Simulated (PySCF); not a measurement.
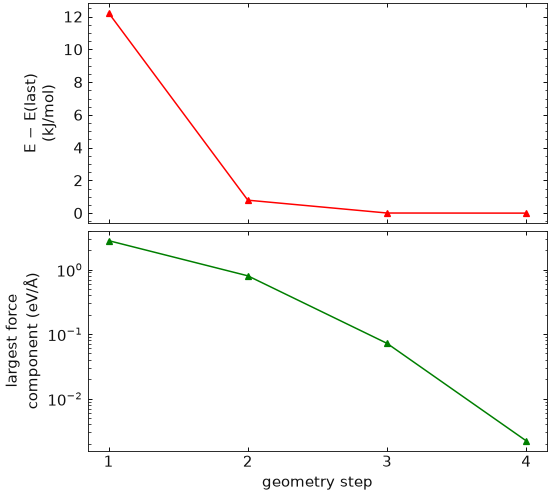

History of a geometry optimisation. The run: RuN2- molecule (charge −1), multiplicity 2, by UKS-based PBE, Ru def2-SVPD with ECP28, N def2-SVPD; non-relativistic Hamiltonian with scalar-relativistic core potentials; density fitting in PySCF. The start has point group C2v, which is kept. A held symmetry can leave a saddle point.

The optimisation met its thresholds at geometry 4, counting the start as the first. The energy fell by about 12 kJ/mol from the first step to the last. The largest force component goes from about 2.8 eV/Å at the start to 2.2 × 10⁻³ eV/Å at the end.

Cost: the PySCF run behind this (3 atoms in its input) took 4.3 s on 4 threads (processor not recorded).
